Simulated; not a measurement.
**Single-point calculation, with input and output: ThPb$_{3}$**

The run: single-point calculation of ThPb$_{3}$ (Pm-3m, 4 atoms in the cell). Method and program: DFT HSE06, scalar-relativistic, plane waves, PAW, no spin polarisation (unnamed code).

Figures and captions count atoms from 1; the log counts them from 0 in places.

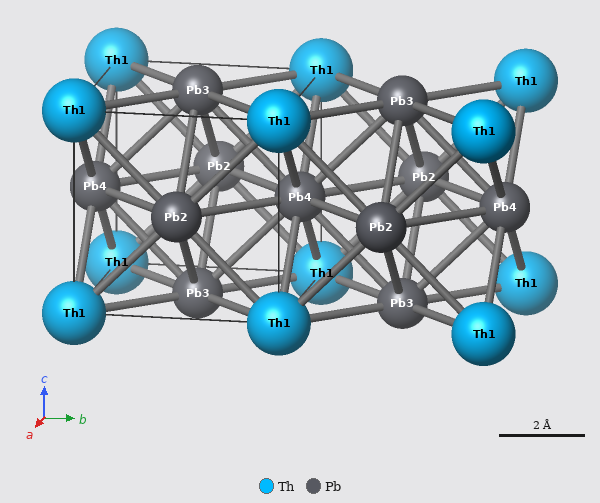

*The structure as given in the input (ball-and-stick view of the cell of the calculation, repeated 1 × 2 × 1, seen slightly off an axis; atoms are numbered from 1 in the order of the input).*

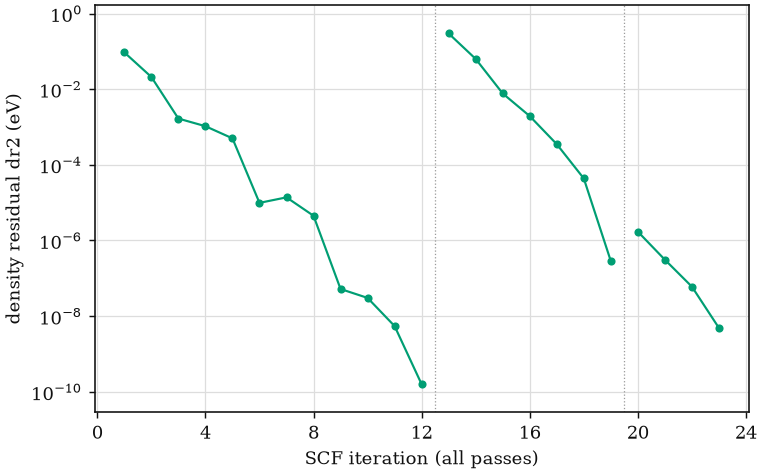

*Convergence of the self-consistent field: density residual dr2 against the SCF iteration. The run starts with a semilocal functional; after that each stretch between dotted lines is one SCF of the hybrid functional between two exact rebuilds of the exchange operator by the outer loop. Early passes are stopped at a loose threshold.*

The passes take 12, 7 and 4 iterations.

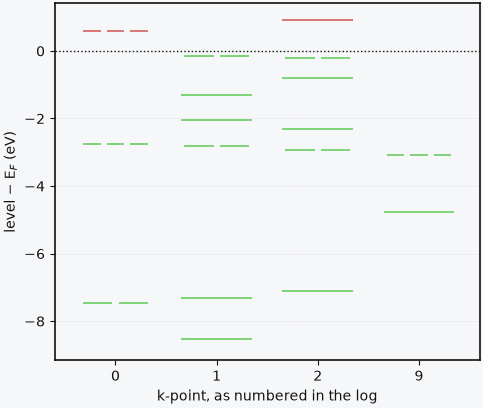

*Kohn–Sham levels near the Fermi level (dotted) at the few k-points that the log prints; levels within 0.02 eV of each other stand side by side.*

The system is metallic on the full mesh.

These pictures come from the run below.

The input
```yaml
crystal:
  lattice:
    - [4.9332611553, 0.0, 0.0]
    - [0.0, 4.9332611553, 0.0]
    - [0.0, 0.0, 4.9332611553]
  atoms:
    - { symbol: Th, position: [0.0, 0.0, 0.0] }
    - { symbol: Pb, position: [0.0, 0.5, 0.5] }
    - { symbol: Pb, position: [0.5, 0.5, 0.0] }
    - { symbol: Pb, position: [0.5, 0.0, 0.5] }
basis:
  ecutwfc: 420
  ecutrho_ratio: 4
kpoints:
  mp_grid: { grid: [4, 4, 4] }
hamiltonian:
  xc: hse06
scf:
  occupations: { method: gaussian, width: 0.05 }
output:
  forces: true
  stress: true
  eigenvalues: true
```

Command:
```bash
dft run input.yaml --threads 4 --pin off --max-ram 8192MiB --backend cpu --events-out ev --progress --plain --runs-dir out
```

Log
```
Warning: output.stress: scf.convergence.dr2_threshold = 1e-7 eV (the SCF's general default) is looser than the 4e-10 eV advised for a printed stress (1e-10 eV for each atom of the cell: 4). What an SCF threshold leaves in a stress goes as its square root, and in the free energy as the threshold itself, and one threshold admits the most on a small cell: of the crystals measured, under no hybrid functional and no lock of the moments, on runs that ended without the residual-converged pass, on stresses that held no estimate of that error, the worst erred by over 100 MPa in a component at 1e-7 eV an atom and by under 5 at 1e-10. Set scf.convergence.dr2_threshold to 4e-10 eV or tighter. The threshold is an SCF's pass mark: one that does not reach it within its budget of iterations ends unconverged, or closes short of it on a stop that the run arms, and scf.convergence.dr2_threshold's page says what that costs each kind of run
Warning: output.stress: scf.exx.energy_threshold = 1e-6 eV is looser than the 4e-8 eV advised for a stress under a hybrid functional (1e-8 eV for each atom of the cell: 4). Every SCF of the exchange loop can meet its threshold on dr2 while the loop round them stops early: no threshold on dr2 bounds what that leaves in the stress. Set scf.exx.energy_threshold to 4e-8 eV or tighter. The threshold is the loop's pass mark: a loop that does not reach it within its budget of cycles ends unconverged, and scf.exx.energy_threshold's page has the law
Engine: dft, aarch64-unknown-linux-gnu
Pseudopotentials: kind: paw
Pseudopotential: Th, paw, valence charge 12, recommended cutoff 420 eV (normal), Th.paw
Pseudopotential: Pb, paw, valence charge 14, recommended cutoff 420 eV (normal), Pb.paw
Functional definition: HSE06
  parameter a = 0.25
  parameter omega = 0.11/bohr
  exchange = pbe_x - a*pbe_x_sr(omega) + a*exact_x_sr(omega)
  correlation = pbe_c
Crystal: 4 atoms, lattice volume = 120.061 Å³
Basis set: ecut = 420 eV, 2325 PW (Γ), exchange–correlation on 72×72×72 points (8 copies of the dense FFT grid, shifted against one another)
Bands: 33, of which v1, the nominal top of the filled ones, is band 27 counted from 1 (26 counted from 0)
Symmetry: 48 space group operations
Space group: Pm-3m (ITA 221), of the structure as read, at distance tolerance 4.9e-5 Å
k-points: 10 of 64
Non-local potential: Th, projectors of the file, l = 0: 3, l = 1: 2, l = 2: 2, l = 3: 3
Non-local potential: Pb, projectors of the file, l = 0: 2, l = 1: 2, l = 2: 2, l = 3: 2
PAW form: soft (Blöchl's): semilocal exchange-correlation on the pseudo side does not see the compensation charge
PAW frozen core: Th, regenerated for the run's functional, and the local potential with it (the file was generated under x = pbe(κ = 0.804, μ = 0.2195149727645171), c = pbe(β = 0.06672455060314922))
PAW frozen core: Pb, regenerated for the run's functional, and the local potential with it (the file was generated under x = pbe(κ = 0.804, μ = 0.2195149727645171), c = pbe(β = 0.06672455060314922))
PAW one-centre angular grid: Th, 590 points (default); XC on 64 Gauss nodes
PAW one-centre angular grid: Pb, 590 points (default); XC on 64 Gauss nodes
Initial density: superposition of atomic densities (neutral atoms: chi_scale 0, normalization atom), corrected by the library's trained network
Initial wavefunctions: pseudopotential atomic-orbital guess
Functional: x = pbe(κ = 0.804, μ = 0.2195149727645171), c = pbe(β = 0.06672455060314922), warm-up for x = pbe(κ = 0.804, μ = 0.2195149727645171) + 0.25 (exact − pbe) at short range (hse, ω = 0.20786987370883472 Å⁻¹), c = pbe(β = 0.06672455060314922); HSE06 as pw.x's `hse` composes it (authors' and Libxc's form: `xc: wpbeh`)
SCF iter   1: F=—  HF=-48953.755611 eV  |F-HF|=—  |Δ(HF+E_count)|=         —  Δρ=4.88e-3  dr2=9.38e-2  ethr=1.77e-3  ⟨swp⟩=5.8  Hψ=1529  notcnv=0
preconditioner: auto → Kerker (q_TF=auto, 2.388 Å⁻¹)  [metal: Δε(μ)=0.049 eV  Ē_g=14.477 eV  σ=0.050 eV  W_gap=0.44  n_scr=26 (ndim 8)  ℏωp=24.4 eV  f_vac=0.000  D(μ)=8.23/eV (n_scr^D=80)]
SCF iter   2: F=—  HF=-48953.745803 eV  |F-HF|=—  |Δ(HF+E_count)|=   9.81e-3  Δρ=2.39e-3  dr2=2.10e-2  ethr=1.74e-4  ⟨swp⟩=7.2  Hψ=885  notcnv=0  defer=1
iter 3 solved again at ethr=2.97e-6 eV; its pass at ethr=3.88e-5 eV (dr2=1.60e-3 eV) is discarded
SCF iter   3: F=—  HF=-48953.745423 eV  |F-HF|=—  |Δ(HF+E_count)|=   3.80e-4  Δρ=9.62e-4  dr2=1.67e-3  ethr=2.97e-6  ⟨swp⟩=4.4  Hψ=1669  notcnv=0  defer=1
SCF iter   4: F=—  HF=-48953.745241 eV  |F-HF|=—  |Δ(HF+E_count)|=   1.82e-4  Δρ=5.09e-4  dr2=1.05e-3  ethr=2.97e-6  ⟨swp⟩=6.4  Hψ=921  notcnv=0
SCF iter   5: F=—  HF=-48953.745096 eV  |F-HF|=—  |Δ(HF+E_count)|=   1.45e-4  Δρ=3.37e-4  dr2=5.01e-4  ethr=1.95e-6  ⟨swp⟩=2.0  Hψ=605  notcnv=0
SCF iter   6: F=—  HF=-48953.745062 eV  |F-HF|=—  |Δ(HF+E_count)|=   3.42e-5  Δρ=5.86e-5  dr2=9.87e-6  ethr=9.28e-7  ⟨swp⟩=5.7  Hψ=729  notcnv=0
SCF iter   7: F=—  HF=-48953.745068 eV  |F-HF|=—  |Δ(HF+E_count)|=   5.78e-6  Δρ=6.09e-5  dr2=1.38e-5  ethr=1.83e-8  ⟨swp⟩=6.6  Hψ=943  notcnv=0
SCF iter   8: F=—  HF=-48953.745065 eV  |F-HF|=—  |Δ(HF+E_count)|=   2.63e-6  Δρ=3.34e-5  dr2=4.50e-6  ethr=1.83e-8  ⟨swp⟩=4.5  Hψ=646  notcnv=0
SCF iter   9: F=—  HF=-48953.745065 eV  |F-HF|=—  |Δ(HF+E_count)|=   2.69e-7  Δρ=4.02e-6  dr2=5.21e-8  ethr=8.33e-9  ⟨swp⟩=5.9  Hψ=737  notcnv=0
SCF iter  10: F=—  HF=-48953.745065 eV  |F-HF|=—  |Δ(HF+E_count)|=   3.23e-8  Δρ=3.22e-6  dr2=3.03e-8  ethr=9.64e-11  ⟨swp⟩=6.5  Hψ=984  notcnv=0
SCF iter  11: F=—  HF=-48953.745065 eV  |F-HF|=—  |Δ(HF+E_count)|=   5.60e-9  Δρ=1.23e-6  dr2=5.45e-9  ethr=5.61e-11  ⟨swp⟩=4.9  Hψ=656  notcnv=0
SCF iter  12: F=-48953.745065 eV  HF=-48953.745065 eV  |F-HF|=1.16e-10  |Δ(HF+E_count)|=  9.46e-11  Δρ=2.15e-7  dr2=1.58e-10  ethr=1.01e-11  ⟨swp⟩=6.4  Hψ=770  notcnv=0
SCF 1 converged in 12 iterations: F = -48953.745065 eV  dr2 = 1.58e-10
  greatest PAW one-centre occupation: 0.978 electrons in one spin orbital (limit 2), on the Th atom at site 0 (counted from 0), in its partial waves of l = 0
Initial density: handed on by an earlier stage of this run
Initial wavefunctions: those handed on with the density
Functional: x = pbe(κ = 0.804, μ = 0.2195149727645171) + 0.25 (exact − pbe) at short range (hse, ω = 0.20786987370883472 Å⁻¹), c = pbe(β = 0.06672455060314922); HSE06 as pw.x's `hse` composes it (authors' and Libxc's form: `xc: wpbeh`)
Exchange kernel: α = 0.2500, screened, ω = 0.2079 Å⁻¹, Wigner–Seitz truncation, v(0) = 1045.0867 eV·Å³, q-mesh 4×4×4, nearest image of the exchange supercell L = 19.73 Å, pair-density grid 24×24×24, without the augmentation charges, whose exchange is taken in its separable form by FFT convolution over the k-point mesh (sized by the pseudopotential files, 36×36×36 at the most), smooth part of the exact exchange by density-matrix convolution
Frozen-core exchange: fock
iter 1 solved again at ethr=1.61e-4 eV; its pass at ethr=1.00e-1 eV (dr2=8.70e-2 eV) is discarded
SCF iter   1: F=—  HF=-48967.251782 eV  |F-HF|=—  |Δ(HF+E_count)|=         —  Δρ=1.03e-2  dr2=2.97e-1  ethr=1.61e-4  ⟨swp⟩=7.4  Hψ=1783  notcnv=0
eigensolver tolerance schedule calibrated: the retry pair's looser diagonalisation under-reported the residual by θ = 0.70 (0.25/decade); ethr = c·dr2/N_el runs at the constant in force after the calibration composes with the one it found (an armed cap, an earlier calibration), c = 1.6e-2
preconditioner: auto → none  [insulator: Δε(μ)=0.105 eV  Ē_g=16.822 eV  σ=0.050 eV  W_gap=0.58  n_scr=26 (ndim 8)  ℏωp=24.4 eV  f_vac=0.000  D(μ)=4.26/eV (n_scr^D=26)]
SCF iter   2: F=—  HF=-48967.199701 eV  |F-HF|=—  |Δ(HF+E_count)|=   5.21e-2  Δρ=3.88e-3  dr2=6.30e-2  ethr=8.56e-5  ⟨swp⟩=6.5  Hψ=1255  notcnv=0
preconditioner: auto → Kerker (q_TF=auto, 2.388 Å⁻¹)  [metal: Δε(μ)=0.032 eV  Ē_g=16.197 eV  σ=0.050 eV  W_gap=0.33  n_scr=26 (ndim 8)  ℏωp=24.4 eV  f_vac=0.000  D(μ)=9.67/eV (n_scr^D=92)]
SCF iter   3: F=—  HF=-48967.183346 eV  |F-HF|=—  |Δ(HF+E_count)|=   1.64e-2  Δρ=2.61e-3  dr2=7.70e-3  ethr=1.78e-5  ⟨swp⟩=6.2  Hψ=1075  notcnv=0
SCF iter   4: F=—  HF=-48967.181955 eV  |F-HF|=—  |Δ(HF+E_count)|=   1.39e-3  Δρ=6.94e-4  dr2=1.94e-3  ethr=2.12e-6  ⟨swp⟩=6.5  Hψ=1217  notcnv=0
SCF iter   5: F=—  HF=-48967.181728 eV  |F-HF|=—  |Δ(HF+E_count)|=   2.27e-4  Δρ=2.97e-4  dr2=3.51e-4  ethr=5.57e-7  ⟨swp⟩=6.3  Hψ=1177  notcnv=0
SCF iter   6: F=—  HF=-48967.181604 eV  |F-HF|=—  |Δ(HF+E_count)|=   1.24e-4  Δρ=1.07e-4  dr2=4.36e-5  ethr=9.94e-8  ⟨swp⟩=6.0  Hψ=918  notcnv=0  defer=1
SCF iter   7: F=-48967.181589 eV  HF=-48967.181589 eV  |F-HF|=5.66e-8  |Δ(HF+E_count)|=   1.50e-5  Δρ=1.31e-5  dr2=2.85e-7  ethr=1.24e-8  ⟨swp⟩=6.3  Hψ=1090  notcnv=0  defer=1
SCF 2 stopped early in 7 iterations: F = -48967.181589 eV  dr2 = 2.85e-7
  greatest PAW one-centre occupation: 0.983 electrons in one spin orbital (limit 2), on the Th atom at site 0 (counted from 0), in its partial waves of l = 0
hybrid outer 1: dexx = +3.298e-2 eV, tail = 3.86e-5 eV
Exchange kernel: α = 0.2500, screened, ω = 0.2079 Å⁻¹, Wigner–Seitz truncation, v(0) = 1045.0867 eV·Å³, q-mesh 4×4×4, nearest image of the exchange supercell L = 19.73 Å, pair-density grid 24×24×24, without the augmentation charges, whose exchange is taken in its separable form by FFT convolution over the k-point mesh (sized by the pseudopotential files, 36×36×36 at the most), smooth part of the exact exchange by density-matrix convolution
Frozen-core exchange: fock
SCF iter   1: F=—  HF=-48967.181287 eV  |F-HF|=—  |Δ(HF+E_count)|=         —  Δρ=2.49e-5  dr2=1.71e-6  ethr=3.58e-7  ⟨swp⟩=9.6  Hψ=923  notcnv=0
preconditioner: auto → none  [insulator: Δε(μ)=0.071 eV  Ē_g=16.331 eV  σ=0.050 eV  W_gap=0.54  n_scr=26 (ndim 8)  ℏωp=24.4 eV  f_vac=0.000  D(μ)=5.64/eV (n_scr^D=56)]
SCF iter   2: F=—  HF=-48967.181289 eV  |F-HF|=—  |Δ(HF+E_count)|=   2.13e-6  Δρ=2.01e-5  dr2=3.10e-7  ethr=3.02e-9  ⟨swp⟩=7.0  Hψ=1065  notcnv=0  defer=1
SCF iter   3: F=—  HF=-48967.181289 eV  |F-HF|=—  |Δ(HF+E_count)|=   1.15e-7  Δρ=8.77e-6  dr2=6.01e-8  ethr=5.39e-10  ⟨swp⟩=7.1  Hψ=883  notcnv=0  defer=8
SCF iter   4: F=-48967.181289 eV  HF=-48967.181289 eV  |F-HF|=3.81e-9  |Δ(HF+E_count)|=   1.06e-8  Δρ=1.07e-6  dr2=4.87e-9  ethr=1.10e-10  ⟨swp⟩=6.5  Hψ=956  notcnv=0  defer=11
SCF 3 converged in 4 iterations: F = -48967.181289 eV  dr2 = 4.87e-9
  Residual-converged pass: ⟨swp⟩=4.1  Hψ=900  notcnv=0  max |occ|·‖R‖ = 2.2e-6 eV (tolerance 2.4e-6 eV)  dr2=5.11e-9  dr2_onsite=9.18e-11  max |Δocc| = 9.6e-10
hybrid outer 2: dexx = +1.218e-6 eV, tail = 1.83e-8 eV, Δε = 2.17e-3 eV (about 5.34e-5 eV left of the loop's levels)
hybrid SCF converged: 2 outer / 11 inner (+12 warm-up), last move |dexx| = 1.22e-6 eV, tail = 1.83e-8 eV
Stability not checked: this state was not tested for a lower state beside it, because the functional holds exact exchange (a hybrid, or Hartree-Fock), whose exchange loop this test does not read (fock_operator; see scf.lower_state_search)
Free energy (F): -48967.181289 eV
Frozen-core exchange: fock
Harris-Foulkes:  -48967.181289 eV  (|F-HF|=3.81e-9)
Internal energy: -48967.174255 eV  (E = F + TS)
E sigma→0 (E₀):  -48967.177772 eV
Entropy (-TS):   -0.007034 eV (-1.758 meV/atom)
Fermi energy:    12.601627 eV
--- Per-component energies (eV) ---
  E_band       = -160.064365
  E_kinetic    = 1092.752718
  E_local      = -3347.620519  (includes V_loc(G=0)·N_el)
  E_nonlocal   = 1204.092234
  E_hartree    = 1308.444029
  E_xc         = -833.396936
  E_vxc        = -458.568115  (∫ρ·V_xc dr)
  E_exx        = -116.360223  (= α·E_x^exact, valence–valence)
  E_paw        = -43387.959483  (= ΣΔE_a)
  E_vpaw       = -1034.889386  (= ΣTr[D̂ρ^β])
  E_aug_tail   = 0.000154  (compensation charges beyond the density's cutoff)
  E_ewald      = -4887.868853
  E_core_change = 0.742623  (= ΣΔE_core)
  E_smearing   = -0.007034  (= −TS)
  E_closure    = 0.000001  (closes the sum)
  Σ components = -48967.181289   (vs F -48967.181289, Δ=0.00e0)
--- Forces (eV/Å), atoms counted from 1 ---
  atom   1  Th    -0.00000000     0.00000000     0.00000000
  atom   2  Pb     0.00000000     0.00000000     0.00000000
  atom   3  Pb     0.00000000    -0.00000000     0.00000000
  atom   4  Pb     0.00000000    -0.00000000     0.00000000
  max |Σ_I F_I| component: 9.99e-29 eV/Å
--- Stress (GPa, compression-positive) ---
       -1.318244       0.000000       0.000000
        0.000000      -1.318244       0.000000
        0.000000       0.000000      -1.318244
  P = ⅓ Tr σ = -1.3182 GPa (-13.182 kbar)
--- Band table (eV; the first three rows and the last of 10) ---
  k-point 0: bands = ["-30.7708", "-7.4379", "-7.4379", "-7.4379", "-6.1956", "-6.1956", "-6.1956", "-6.1911", "-6.0129", "-6.0129", "-5.9207", "-5.9207", "-5.9207", "-5.8955", "-5.8955", "-5.7429", "-5.7429", "-5.7429", "-5.7236", "0.2413", "5.1309", "5.1309", "9.8331", "9.8331", "9.8331", "13.1923", "13.1923", "13.1923", "14.0563", "14.0563", "14.0658", "14.0658", "14.0658"]
  k-point 1: bands = ["-30.7701", "-7.5451", "-7.4794", "-7.4794", "-6.1855", "-6.1294", "-6.1242", "-6.1242", "-5.9886", "-5.9740", "-5.9309", "-5.9218", "-5.8949", "-5.8699", "-5.8699", "-5.8092", "-5.8092", "-5.7558", "-5.7428", "0.7652", "4.0708", "5.2977", "9.7879", "9.7879", "10.5473", "11.2843", "12.4419", "12.4419", "14.1044", "14.2586", "15.0278", "15.0278", "15.1360"]
  k-point 2: bands = ["-30.7694", "-7.6433", "-7.5178", "-7.5178", "-6.1745", "-6.0335", "-5.9885", "-5.9697", "-5.9697", "-5.9655", "-5.9618", "-5.9618", "-5.9419", "-5.9101", "-5.9005", "-5.8188", "-5.8188", "-5.8068", "-5.7427", "1.9103", "2.5045", "5.4980", "9.6604", "9.6604", "10.2781", "11.7989", "12.3907", "12.3907", "13.5281", "14.1465", "15.0265", "15.0953", "15.3092"]
  k-point 9: bands = ["-30.7667", "-7.5179", "-7.5179", "-7.5179", "-6.1011", "-6.1011", "-6.1011", "-6.0628", "-6.0392", "-6.0392", "-6.0392", "-5.9375", "-5.9375", "-5.9375", "-5.8753", "-5.8753", "-5.7483", "-5.7483", "-5.7483", "3.4165", "3.4165", "3.4165", "7.8384", "9.5262", "9.5262", "9.5262", "14.0916", "14.7626", "14.7626", "14.7626", "15.1280", "15.1280", "15.1280"]
```

Key numbers

| quantity | value |
| --- | --- |
| outcome | converged |
| space group (tolerance 0.01 Å) | Pm-3m (221) |
| electrons treated | 54 |
| free energy | −48967.1813 eV |
| Fermi energy | 12.602 eV |
| gap on the k-point mesh | none (metallic) |
| pressure | −1.32 GPa |
| largest force (length of the vector) | under 0.001 eV/Å |
| hardware | 4 threads of Arm Neoverse V1, 24 GiB of memory available, shared host |
| wall time | 31 s (CPU time 98 s) |
| peak memory | 1.9 GiB |

Notes

Warnings of the run: the exchange loop's threshold is looser than advised for the stress; the SCF threshold is looser than advised for the printed stress. Spin–orbit coupling is left out, which matters for Pb and Th.
